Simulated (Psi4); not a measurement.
**H2O (water): MP2/cc-pVTZ (density fitting, density fitting for correlation, sweep point 7)**

What is the vertical electron affinity of H2O (water) at MP2/cc-pVTZ (density fitting, density fitting for correlation, sweep point 7)? Input form: a Python script.

The calculation is run with Psi4 1.11.

4 further runs of the same task are left out: 4 set aside as unsound or not needed.

## Step 1: The molecule

H2O: 3 atoms, total charge 0, spin state singlet. As SMILES, `O`. The coordinates come from a PBE0-D4/def2-TZVP relaxation.

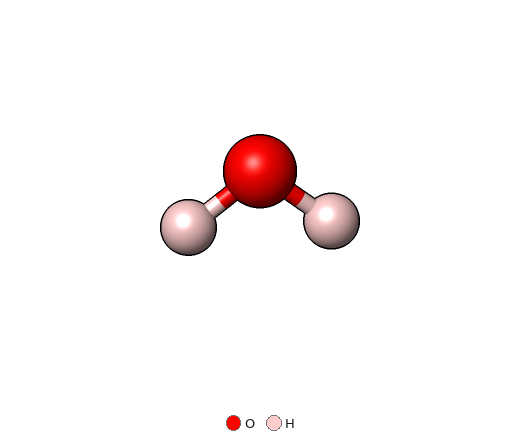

Viewed from a chosen angle; oxygen red, hydrogen pink.

## Step 2: A single-point energy at MP2/cc-pVTZ (density fitting, density fitting for correlation, sweep point 7)

Contents of run.py:

```python
import psi4

psi4.set_memory(1600000000)
psi4.set_num_threads(1)
psi4.set_output_file('output.dat', False)

mol = psi4.geometry("""
0 1
O     -0.302700     0.200200    -0.140600
H      0.466500     0.548400     0.315300
H     -0.163800    -0.748600    -0.174700
units angstrom
symmetry c1
""")

psi4.set_options({
    'puream': True,
    'scf_type': 'df',
    'num_frozen_docc': 1,
    'd_convergence': 1e-10,
    'e_convergence': 1e-10,
})

e, wfn = psi4.energy("mp2/cc-pVTZ", return_wfn=True)
print(f'mp2/cc-pVTZ energy: {e:.10f} Eh')
```

On the command line:

```console
$ python run.py
```

output.dat:

```text
[...]
  Running in c1 symmetry.
[...]
  Nuclear repulsion =    9.171300754468179
[...]
  Multiplicity = 1
[...]
  Nalpha       = 5
  Nbeta        = 5
[...]
    Number of basis functions: 58
[...]
   @DF-RHF iter   1:   -75.97863915740500   -4.80568e-01   7.78267e-03 DIIS/ADIIS
[...]
   @DF-RHF iter  12:   -76.05700950424263   -7.10543e-14   7.28319e-11 DIIS
[...]
    Orbital Energies [Eh]
    ---------------------
    Doubly Occupied:
       1A    -20.554878     2A     -1.344067     3A     -0.709545
       4A     -0.576212     5A     -0.504104
[...]
  @DF-RHF Final Energy:   -76.05700950424263
   => Energetics <=
    Nuclear Repulsion Energy =              9.1713007544681791
    One-Electron Energy =                -123.0790062057392049
    Two-Electron Energy =                  37.8506959470283988
    Total Energy =                        -76.0570095042426289
[...]
 Multipole Moments:
 ------------------------------------------------------------------------------------
     Multipole            Electronic (a.u.)      Nuclear  (a.u.)        Total (a.u.)
 ------------------------------------------------------------------------------------
 L = 1.  Multiply by 2.5417464519 to convert [e a0] to [Debye]
 Dipole X            :         -0.1521124            0.8318109            0.6796985
 Dipole Y            :          0.0918672           -0.5024246           -0.4105574
 Dipole Z            :          0.0000000            0.0000000            0.0000000
 Magnitude           :                                                    0.7940702
[...]
```

On the terminal:

```text
mp2/cc-pVTZ energy: -76.3185348835 Eh
```

Run time: 2.1 s. Hardware: 1 thread of Intel Xeon Platinum 8488C (Sapphire Rapids), shared host; peak memory 0.2 GiB.

## Step 3: The doublet anion, same level

Contents of job.py:

```python
import psi4

psi4.set_memory(1600000000)
psi4.set_num_threads(1)
psi4.core.set_output_file('run.log', False)

molecule = psi4.geometry("""
-1 2
O     -0.302700     0.200200    -0.140600
H      0.466500     0.548400     0.315300
H     -0.163800    -0.748600    -0.174700
symmetry c1
""")

psi4.set_options({
    'reference': 'uhf',
    'puream': True,
    'scf_type': 'df',
    'num_frozen_docc': 1,
    'd_convergence': 1e-10,
    'e_convergence': 1e-10,
    'maxiter': 150,
})

energy_value = psi4.energy('mp2/cc-pVTZ', molecule=molecule)
print('E =', round(energy_value, 9))
for k, v in sorted(psi4.core.scalar_variables().items()):
    print(f'{k:45s} {v:18.10f}')
```

On the command line:

```console
$ python job.py
```

run.log:

```text
[...]
  Running in c1 symmetry.
[...]
  Nuclear repulsion =    9.171300754468179
[...]
  Multiplicity = 2
[...]
  Nalpha       = 6
  Nbeta        = 5
[...]
    Number of basis functions: 58
[...]
   @DF-UHF iter   1:   -75.80124062417066   -3.03170e-01   9.33398e-03 ADIIS/DIIS
[...]
   @DF-UHF iter  17:   -75.92019772430494   -1.27898e-13   8.72796e-11 DIIS
[...]
   @S^2 Observed:                7.530138073E-01
[...]
    Orbital Energies [Eh]
    ---------------------
    Alpha Occupied:
       1A    -20.261145     2A     -1.072272     3A     -0.417527
       4A     -0.304022     5A     -0.222076     6A      0.130838
    Alpha Virtual:
       7A      0.388282     8A      0.801541     9A      0.852874
      10A      0.894324    11A      1.032925    12A      1.046570
      13A      1.066319    14A      1.130793    15A      1.223765
      16A      1.384077    17A      1.464849    18A      1.804433
      19A      1.831912    20A      2.309052    21A      2.326000
      22A      2.344239    23A      2.448651    24A      2.504169
      25A      2.882207    26A      3.246820    27A      3.655795
[...]
  @DF-UHF Final Energy:   -75.92019772430494
   => Energetics <=
    Nuclear Repulsion Energy =              9.1713007544681791
    One-Electron Energy =                -125.8218202886928196
    Two-Electron Energy =                  40.7303218099197082
    Total Energy =                        -75.9201977243049271
  UHF NO Occupations:
  HONO-2 :    4  A 1.9996840
  HONO-1 :    5  A 1.9988829
[...]
 Multipole Moments:
 ------------------------------------------------------------------------------------
     Multipole            Electronic (a.u.)      Nuclear  (a.u.)        Total (a.u.)
 ------------------------------------------------------------------------------------
 L = 1.  Multiply by 2.5417464519 to convert [e a0] to [Debye]
 Dipole X            :         -1.1592486            0.8318109           -0.3274376
 Dipole Y            :          0.6999043           -0.5024246            0.1974797
 Dipole Z            :         -0.0000000            0.0000000           -0.0000000
 Magnitude           :                                                    0.3823789
[...]
```

On the terminal:

```text
E = -76.197338697
CURRENT CORRELATION ENERGY                         -0.2771409728
CURRENT ENERGY                                    -76.1973386971
CURRENT REFERENCE ENERGY                          -75.9201977243
CUSTOM SCS-MP2 CORRELATION ENERGY                  -0.2707151089
CUSTOM SCS-MP2 TOTAL ENERGY                       -76.1909128332
DD SOLVATION ENERGY                                 0.0000000000
HF KINETIC ENERGY                                  76.3321482777
HF POTENTIAL ENERGY                              -152.2523460020
HF TOTAL ENERGY                                   -75.9201977243
HF VIRIAL RATIO                                     1.9946031841
MP2 CORRELATION ENERGY                             -0.2771409728
MP2 DOUBLES ENERGY                                 -0.2771409728
MP2 OPPOSITE-SPIN CORRELATION ENERGY               -0.2057709054
MP2 SAME-SPIN CORRELATION ENERGY                   -0.0713700674
MP2 SINGLES ENERGY                                 -0.0000000000
MP2 TOTAL ENERGY                                  -76.1973386971
NUCLEAR REPULSION ENERGY                            9.1713007545
ONE-ELECTRON ENERGY                              -125.8218202887
PCM POLARIZATION ENERGY                             0.0000000000
PE ENERGY                                           0.0000000000
SCF ITERATION ENERGY                              -75.9201977243
SCF ITERATIONS                                     17.0000000000
SCF TOTAL ENERGY                                  -75.9201977243
SCS-MP2 CORRELATION ENERGY                         -0.2707151089
SCS-MP2 TOTAL ENERGY                              -76.1909128332
TWO-ELECTRON ENERGY                                40.7303218099
```

Run time: 2.3 s. Hardware: 1 thread of Intel Xeon Platinum 8488C (Sapphire Rapids), shared host; peak memory 0.2 GiB.

## Step 4: Outcome

At MP2/cc-pVTZ (density fitting, density fitting for correlation, sweep point 7), 1 core orbital frozen:

```
                                                                 quantity         value
                                                singlet H2O: total energy  -76.31853 Eh
                         singlet H2O: HOMO energy (Hartree–Fock orbitals)     -13.72 eV
                         singlet H2O: LUMO energy (Hartree–Fock orbitals)       3.87 eV
                       singlet H2O: HOMO–LUMO gap (Hartree–Fock orbitals)      17.59 eV
                  singlet H2O: correlation energy (1 core orbital frozen)    -261.5 mEh
                                              doublet anion: total energy  -76.19734 Eh
doublet anion: HOMO energy (Hartree–Fock orbitals) (highest over α and β)       3.56 eV
 doublet anion: LUMO energy (Hartree–Fock orbitals) (lowest over α and β)      10.57 eV
                doublet anion: correlation energy (1 core orbital frozen)    -277.1 mEh
                         doublet anion: ⟨S²⟩ of the reference determinant         0.753
                        vertical electron affinity (to the doublet anion)     -3.298 eV
```

**Reading.** The anion lies 3.30 eV (318 kJ/mol) above the neutral: the electron isn't bound at this level, and such a value depends on the basis. Without diffuse functions anions come out too high. The HOMO (doublet anion) lies at positive energy, 3.56 eV: the electron is unbound at this level or held by a compact basis; values depend on the basis.
